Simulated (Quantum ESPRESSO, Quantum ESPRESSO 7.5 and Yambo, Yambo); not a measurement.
## Quasiparticle gap of Te2W (2H monolayer) in Yambo

Aim: the G0W0 gap of Te2W (2H monolayer) on PBE, step by step.

Calculated with Quantum ESPRESSO 7.5 and Yambo 5.3.0; PBE and many-body steps on it, plane waves.

## (1) The starting structure

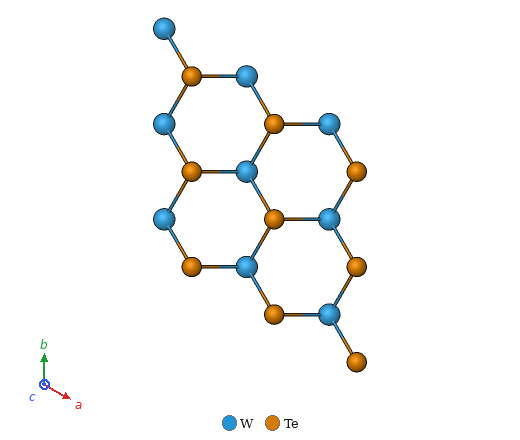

The starting structure, seen from above (tungsten blue, tellurium orange). 3×3×1 cells are drawn.

The cell holds 3 atoms: 1 W and 2 Te. Its edges and angles: a = 3.563 Å, b = 3.563 Å, c = 17.000 Å, α = 90.0°, β = 90.0°, γ = 120.0°. Vacuum lies along c.

Coordinates:

```cif
data_structure
_symmetry_space_group_name_H-M 'P 1'
_symmetry_Int_Tables_number 1
_cell_length_a 3.5632
_cell_length_b 3.5632
_cell_length_c 17.0000
_cell_angle_alpha 90.000
_cell_angle_beta 90.000
_cell_angle_gamma 120.000
_cell_volume 186.92
loop_
_atom_site_label
_atom_site_type_symbol
_atom_site_fract_x
_atom_site_fract_y
_atom_site_fract_z
_atom_site_occupancy
W1 W 0.33333 0.66667 0.50000 1
Te2 Te 0.66667 0.33333 0.60682 1
Te3 Te 0.66667 0.33333 0.39318 1
```

The structure was relaxed with PBE. The runs that relaxed it are not among those shown. Spin-orbit coupling is left out unless a step names it.

## (2) Ground state

This step: Quantum ESPRESSO 7.5; DFT, PBE, plane waves, norm-conserving pseudopotentials.

The ground-state density comes first.

Input file pw.in:

```
&control
  calculation = 'scf'
  prefix = 'x'
  outdir = 'o'
  pseudo_dir = 'pseudo'
/
&system
  ibrav = 0
  nat = 3
  ntyp = 2
  ecutwfc = 88.0
  nbnd = 36
  force_symmorphic = .true.
/
&electrons
  conv_thr = 1e-10
  electron_maxstep = 80
  mixing_beta = 0.5
/
ATOMIC_SPECIES
  W 183.84 W.upf
  Te 127.6 Te.upf
CELL_PARAMETERS angstrom
  3.5631812421 -0.0000000000 0.0000000000
  -1.7815906210 3.0858054739 0.0000000000
  0.0000000000 0.0000000000 17.0000000000
ATOMIC_POSITIONS crystal
  W 0.3333333333 0.6666666667 0.5000000000
  Te 0.6666666667 0.3333333333 0.6068176499
  Te 0.6666666667 0.3333333333 0.3931823501
K_POINTS automatic
  12 12 1 0 0 0
```

Command:

```
$ OMP_NUM_THREADS=1 mpirun -n 4 pw.x -nk 4 -in pw.in > pw.out
```

Output:

```text
Program PWSCF v.7.5 starts

     This program is part of the open-source Quantum ESPRESSO suite
     for quantum simulation of materials; please cite
         "P. Giannozzi et al., J. Phys.:Condens. Matter 21 395502 (2009);
         "P. Giannozzi et al., J. Phys.:Condens. Matter 29 465901 (2017);
         "P. Giannozzi et al., J. Chem. Phys. 152 154105 (2020);
     in publications or presentations arising from this work. More details at
     Message from routine setup:
     using ibrav=0 with symmetry is DISCOURAGED, use correct ibrav instead

     G-vector sticks info

     bravais-lattice index     =            0
     lattice parameter (alat)  =       6.7334  a.u.
     unit-cell volume          =    1261.3975 (a.u.)^3
     number of atoms/cell      =            3
     number of atomic types    =            2
     number of electrons       =        62.00
     number of Kohn-Sham states=           36
     kinetic-energy cutoff     =      88.0000  Ry
     charge density cutoff     =     352.0000  Ry
     scf convergence threshold =      1.0E-10
     mixing beta               =       0.5000
     number of iterations used =            8  plain     mixing
     Exchange-correlation= PBE
                           (   1   4   3   4   0   0   0)

     celldm(1)=   6.733437  celldm(2)=   0.000000  celldm(3)=   0.000000
     celldm(4)=   0.000000  celldm(5)=   0.000000  celldm(6)=   0.000000

     crystal axes: (cart. coord. in units of alat)
               a(1) = (   1.000000  -0.000000   0.000000 )
               a(2) = (  -0.500000   0.866025   0.000000 )
               a(3) = (   0.000000   0.000000   4.771017 )

     reciprocal axes: (cart. coord. in units 2 pi/alat)
               b(1) = (  1.000000  0.577350 -0.000000 )
               b(2) = (  0.000000  1.154701 -0.000000 )
               b(3) = ( -0.000000 -0.000000  0.209599 )
     Pseudo is Norm-conserving + core correction, Zval = 14.0
     Generated using ONCVPSP code by D. R. Hamann
     Using radial grid of 1396 points,  8 beta functions with:
     Pseudo is Norm-conserving + core correction, Zval = 24.0
     Generated using ONCVPSP code by D. R. Hamann
     Using radial grid of 1294 points,  8 beta functions with:
     W                14.00   183.84000     W ( 1.00)
     Te               24.00   127.60000     Te( 1.00)

     12 Sym. Ops. (no inversion) found

   Cartesian axes

     site n.     atom                  positions (alat units)
         1        W      tau(   1) = (  -0.0000000   0.5773503   2.3855087  )
         2        Te     tau(   2) = (   0.5000000   0.2886751   2.8951376  )
         3        Te     tau(   3) = (   0.5000000   0.2886751   1.8758799  )

     number of k points=    19
                       cart. coord. in units 2pi/alat
        k(    1) = (   0.0000000   0.0000000   0.0000000), wk =   0.0138889
        k(    2) = (   0.0000000   0.0962250   0.0000000), wk =   0.0833333
        k(    3) = (   0.0000000   0.1924501   0.0000000), wk =   0.0833333
        k(    4) = (   0.0000000   0.2886751   0.0000000), wk =   0.0833333
        k(    5) = (   0.0000000   0.3849002   0.0000000), wk =   0.0833333
        k(    6) = (   0.0000000   0.4811252   0.0000000), wk =   0.0833333
        k(    7) = (   0.0000000  -0.5773503   0.0000000), wk =   0.0416667
        k(    8) = (   0.0833333   0.1443376   0.0000000), wk =   0.0833333
        k(    9) = (   0.0833333   0.2405626   0.0000000), wk =   0.1666667
        k(   10) = (   0.0833333   0.3367877   0.0000000), wk =   0.1666667
     [... 7 further rows ...]
        k(   18) = (   0.2500000   0.5292377   0.0000000), wk =   0.1666667
        k(   19) = (   0.3333333   0.5773503   0.0000000), wk =   0.0277778

     Dense  grid:   140513 G-vectors     FFT dimensions: (  45,  45, 192)

     Initial potential from superposition of free atoms

     starting charge      61.9991, renormalised to      62.0000
     Starting wfcs are   36 randomized atomic wfcs

     per-process dynamical memory:   148.2 Mb

     Self-consistent Calculation

     iteration #  1     ecut=    88.00 Ry     beta= 0.50

     Threshold (ethr) on eigenvalues was too large:
     Diagonalizing with lowered threshold

     total energy              =   -1273.64508498 Ry
     estimated scf accuracy    <       0.14896969 Ry

     iteration #  2     ecut=    88.00 Ry     beta= 0.50

     total energy              =   -1273.62019049 Ry
     estimated scf accuracy    <       0.67918985 Ry

     iteration #  3     ecut=    88.00 Ry     beta= 0.50

     total energy              =   -1273.70665451 Ry
     estimated scf accuracy    <       0.00792651 Ry

     iteration #  4     ecut=    88.00 Ry     beta= 0.50

     total energy              =   -1273.70774838 Ry
     estimated scf accuracy    <       0.00071125 Ry

     iteration #  5     ecut=    88.00 Ry     beta= 0.50

     total energy              =   -1273.70782798 Ry
     estimated scf accuracy    <       0.00005605 Ry

     iteration #  6     ecut=    88.00 Ry     beta= 0.50

     total energy              =   -1273.70784182 Ry
     estimated scf accuracy    <       0.00001327 Ry

     iteration #  7     ecut=    88.00 Ry     beta= 0.50

     total energy              =   -1273.70784187 Ry
     estimated scf accuracy    <       0.00000180 Ry

     iteration #  8     ecut=    88.00 Ry     beta= 0.50

     total energy              =   -1273.70784274 Ry
     estimated scf accuracy    <       0.00000122 Ry

     iteration #  9     ecut=    88.00 Ry     beta= 0.50

     total energy              =   -1273.70784270 Ry
     estimated scf accuracy    <       0.00000023 Ry

     iteration # 10     ecut=    88.00 Ry     beta= 0.50

     total energy              =   -1273.70784277 Ry
     estimated scf accuracy    <          8.0E-09 Ry

     iteration # 11     ecut=    88.00 Ry     beta= 0.50

     total energy              =   -1273.70784277 Ry
     estimated scf accuracy    <          3.4E-09 Ry

     iteration # 12     ecut=    88.00 Ry     beta= 0.50

     End of self-consistent calculation

          k = 0.0000 0.0000 0.0000 ( 17489 PWs)   bands (ev):

  -156.3915-156.3915-106.4379-106.4379-106.4379-106.4379-106.3765-106.3764
   -71.1047 -35.2972 -35.2812 -35.2812 -33.7290 -33.7290 -33.7190 -33.7190
   -33.6732 -33.6732 -33.6637 -33.6623 -33.6623 -33.6554 -10.0617  -8.9131
    -2.6471   0.9335   1.0931   1.0931   1.9904   1.9904   2.3958   5.9124
     5.9124   6.1724   6.1724   6.7373

          k = 0.0000 0.0962 0.0000 ( 17521 PWs)   bands (ev):

  -156.3915-156.3915-106.4379-106.4379-106.4379-106.4379-106.3765-106.3764
   -71.1045 -35.2982 -35.2866 -35.2829 -33.7280 -33.7278 -33.7198 -33.7186
   -33.6736 -33.6723 -33.6649 -33.6617 -33.6613 -33.6546  -9.9629  -8.8489
    -2.5328   0.7856   0.8274   1.1736   1.8467   1.9988   2.3847   5.5687
     5.6073   5.9779   6.0294   6.9699

          k = 0.0000 0.1925 0.0000 ( 17517 PWs)   bands (ev):

  -156.3915-156.3915-106.4380-106.4380-106.4379-106.4379-106.3765-106.3764
   -71.1040 -35.3014 -35.3010 -35.2875 -33.7250 -33.7248 -33.7213 -33.7164
   -33.6737 -33.6693 -33.6678 -33.6604 -33.6586 -33.6529  -9.6759  -8.6631
    -2.2080   0.1390   0.4065   1.3992   1.5009   1.8387   2.2872   4.8484
     5.1750   5.5380   6.2869   7.2932

          k = 0.0000 0.2887 0.0000 ( 17561 PWs)   bands (ev):

     [... further k-points ...]

     highest occupied, lowest unoccupied level (ev):     2.9039    3.9555

!    total energy              =   -1273.70784277 Ry
     estimated scf accuracy    <          1.9E-11 Ry

     The total energy is the sum of the following terms:
     one-electron contribution =   -3679.23478734 Ry
     hartree contribution      =    1800.70475183 Ry
     xc contribution           =    -177.81942052 Ry
     ewald contribution        =     782.64161325 Ry

     convergence has been achieved in  12 iterations

     XML data file, charge density, pseudopotentials, collected wavefunctions

=------------------------------------------------------------------------------=
   JOB DONE.
=------------------------------------------------------------------------------=
```

It took 88 s on 4 MPI ranks of Arm Neoverse V1, shared host; peak memory 0.9 GiB.

This step gave:

| Item | Value |
| --- | --- |
| total energy | -17329.6780 eV |
| gap | 1.052 eV |
| k of the valence top | 0.3333, 0.3333, 0 |
| k of the conduction bottom | 0.3333, 0.3333, 0 |
| least direct gap | 1.052 eV |

The gap is direct, at (0.333, 0.333, 0.000).

## (3) Bands along the symmetry lines

Levels along a band path, at the cheap level, show where the edges lie and whether the meshes to come will hold them.

Input file pw.in:

```
&control
  calculation = 'bands'
  prefix = 'x'
  outdir = 'o'
  pseudo_dir = 'pseudo'
/
&system
  ibrav = 0
  nat = 3
  ntyp = 2
  ecutwfc = 88.0
  nbnd = 37
  force_symmorphic = .true.
/
&electrons
  conv_thr = 1e-9
  electron_maxstep = 80
  diago_full_acc = .true.
  diago_thr_init = 5e-6
/
ATOMIC_SPECIES
  W 183.84 W.upf
  Te 127.6 Te.upf
CELL_PARAMETERS angstrom
  3.5631812421 -0.0000000000 0.0000000000
  -1.7815906210 3.0858054739 0.0000000000
  0.0000000000 0.0000000000 17.0000000000
ATOMIC_POSITIONS crystal
  W 0.3333333333 0.6666666667 0.5000000000
  Te 0.6666666667 0.3333333333 0.6068176499
  Te 0.6666666667 0.3333333333 0.3931823501
K_POINTS crystal
  25
  0.00000000 0.00000000 0.00000000 1
  0.06250000 0.00000000 0.00000000 1
  0.12500000 0.00000000 0.00000000 1
  0.18750000 0.00000000 0.00000000 1
  0.25000000 0.00000000 0.00000000 1
  0.31250000 0.00000000 0.00000000 1
  0.37500000 0.00000000 0.00000000 1
  0.43750000 0.00000000 0.00000000 1
  0.50000000 0.00000000 0.00000000 1
  0.47916667 0.04166667 0.00000000 1
  0.45833333 0.08333333 0.00000000 1
  0.43750000 0.12500000 0.00000000 1
  0.41666666 0.16666666 0.00000000 1
  0.39583333 0.20833333 0.00000000 1
  0.37500000 0.25000000 0.00000000 1
  0.35416666 0.29166666 0.00000000 1
  0.33333333 0.33333333 0.00000000 1
  0.29166666 0.29166666 0.00000000 1
  0.25000000 0.25000000 0.00000000 1
  0.20833333 0.20833333 0.00000000 1
  0.16666666 0.16666666 0.00000000 1
  0.12500000 0.12500000 0.00000000 1
  0.08333333 0.08333333 0.00000000 1
  0.04166667 0.04166667 0.00000000 1
  0.00000000 0.00000000 0.00000000 1
```

Output:

```text
[banner, memory and clock lines left out]
Program PWSCF v.7.5 starts

     Atomic positions and unit cell read from directory:
     o/x.save/

     Message from routine setup:
     using ibrav=0 with symmetry is DISCOURAGED, use correct ibrav instead

     G-vector sticks info

     bravais-lattice index     =            0
     lattice parameter (alat)  =       6.7334  a.u.
     unit-cell volume          =    1261.3975 (a.u.)^3
     number of atoms/cell      =            3
     number of atomic types    =            2
     number of electrons       =        62.00
     number of Kohn-Sham states=           37
     kinetic-energy cutoff     =      88.0000  Ry
     charge density cutoff     =     352.0000  Ry
     Exchange-correlation= PBE
                           (   1   4   3   4   0   0   0)

     celldm(1)=   6.733437  celldm(2)=   0.000000  celldm(3)=   0.000000
     celldm(4)=   0.000000  celldm(5)=   0.000000  celldm(6)=   0.000000

     crystal axes: (cart. coord. in units of alat)
               a(1) = (   1.000000  -0.000000   0.000000 )
               a(2) = (  -0.500000   0.866025   0.000000 )
               a(3) = (   0.000000   0.000000   4.771017 )

     reciprocal axes: (cart. coord. in units 2 pi/alat)
               b(1) = (  1.000000  0.577350 -0.000000 )
               b(2) = (  0.000000  1.154701 -0.000000 )
               b(3) = ( -0.000000 -0.000000  0.209599 )
     Pseudo is Norm-conserving + core correction, Zval = 14.0
     Generated using ONCVPSP code by D. R. Hamann
     Using radial grid of 1396 points,  8 beta functions with:
     Pseudo is Norm-conserving + core correction, Zval = 24.0
     Generated using ONCVPSP code by D. R. Hamann
     Using radial grid of 1294 points,  8 beta functions with:
     W                14.00   183.84000     W ( 1.00)
     Te               24.00   127.60000     Te( 1.00)

     12 Sym. Ops. (no inversion) found

   Cartesian axes

     site n.     atom                  positions (alat units)
         1        W      tau(   1) = (  -0.0000000   0.5773503   2.3855087  )
         2        Te     tau(   2) = (   0.5000000   0.2886751   2.8951376  )
         3        Te     tau(   3) = (   0.5000000   0.2886751   1.8758799  )

     number of k points=    25
                       cart. coord. in units 2pi/alat
        k(    1) = (   0.0000000   0.0000000   0.0000000), wk =   0.0800000
        k(    2) = (   0.0625000   0.0360844   0.0000000), wk =   0.0800000
        k(    3) = (   0.1250000   0.0721688   0.0000000), wk =   0.0800000
[...]
[... 13 further rows ...]
        k(   24) = (   0.0416667   0.0721688   0.0000000), wk =   0.0800000
        k(   25) = (   0.0000000   0.0000000   0.0000000), wk =   0.0800000

     Dense  grid:   140513 G-vectors     FFT dimensions: (  45,  45, 192)

     The potential is recalculated from file :
     o/x.save/charge-density

     Starting wfcs are   36 randomized atomic wfcs +    1 random wfcs

     Band Structure Calculation

     End of band structure calculation

          k = 0.0000 0.0000 0.0000 ( 17489 PWs)   bands (ev):

  -156.3915-156.3915-106.4379-106.4379-106.4379-106.4379-106.3765-106.3764
   -71.1047 -35.2972 -35.2812 -35.2812 -33.7290 -33.7290 -33.7190 -33.7190
   -33.6732 -33.6732 -33.6637 -33.6623 -33.6623 -33.6554 -10.0617  -8.9131
    -2.6471   0.9335   1.0931   1.0931   1.9904   1.9904   2.3958   5.9124
     5.9124   6.1724   6.1724   6.7373   7.3543

          k = 0.0625 0.0361 0.0000 ( 17517 PWs)   bands (ev):

  -156.3915-156.3915-106.4379-106.4379-106.4379-106.4379-106.3765-106.3764
[...]
5.8064   5.9806   6.0592   6.8974   7.4234

          k = 0.1250 0.0722 0.0000 ( 17521 PWs)   bands (ev):

  -156.3915-156.3915-106.4380-106.4380-106.4379-106.4379-106.3765-106.3764
[...]
5.3226   5.7728   6.1512   7.1218   7.6194

[...]
k = 0.0417 0.0722 0.0000 ( 17518 PWs)   bands (ev):

  -156.3915-156.3915-106.4379-106.4379-106.4379-106.4379-106.3765-106.3764
[...]
5.7207   6.0028   6.0158   6.9324   7.4460

          k = 0.0000 0.0000 0.0000 ( 17489 PWs)   bands (ev):

  -156.3915-156.3915-106.4379-106.4379-106.4379-106.4379-106.3765-106.3764
[...]
-33.6732 -33.6732 -33.6637 -33.6623 -33.6623 -33.6554 -10.0617  -8.9131
    -2.6471   0.9335   1.0931   1.0931   1.9904   1.9904   2.3958   5.9124
     5.9124   6.1724   6.1724   6.7373   7.3543

     XML data file, pseudopotentials, collected wavefunctions
```

The job ended after 25 s (4 MPI ranks; peak memory 0.64 GiB).

Numbers from this step:

- gap: 1.052 eV
- k of the valence top: 0.3333, 0.3333, 0
- k of the conduction bottom: 0.3333, 0.3333, 0
- least direct gap: 1.052 eV

The gap is 1.052 eV, as in the run before at this level.

Electronic bands along the path, in eV, zero at the top of the highest filled band:

| point | band 28 | band 29 | band 30 | band 31 | band 32 | band 33 | band 34 | band 35 |
| --- | --- | --- | --- | --- | --- | --- | --- | --- |
| Γ | -1.81 | -0.91 | -0.91 | -0.51 | 3.01 | 3.01 | 3.27 | 3.27 |
| M | -2.44 | -1.81 | -0.97 | -0.56 | 1.70 | 2.02 | 2.88 | 3.39 |
| K | -3.20 | -3.17 | -1.89 | 0.00 | 1.05 | 2.07 | 2.79 | 4.20 |
| Γ | -1.81 | -0.91 | -0.91 | -0.51 | 3.01 | 3.01 | 3.27 | 3.27 |

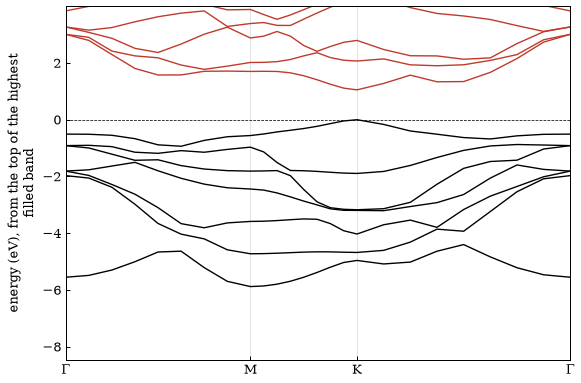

Electronic bands along the path; lines of filled and empty bands in two colours.

(Part 1 of 3 ends here.)

[Paths, hosts, dates, memory and timing lines, banners, echoed tables and standing remarks are left out of the program output.]

[Logs are printed without paths, hosts, clocks, repeated set-up lines and the standing remarks that a program may print on its own settings, such as how far it seeks lower states.]

[Runs of the session that timed out or met a known fault of the program may be left out.]

[Hosts, paths, dates, database ids (printed as entryN), source tags and the programs' standing remarks are cut or masked in the printed files.]
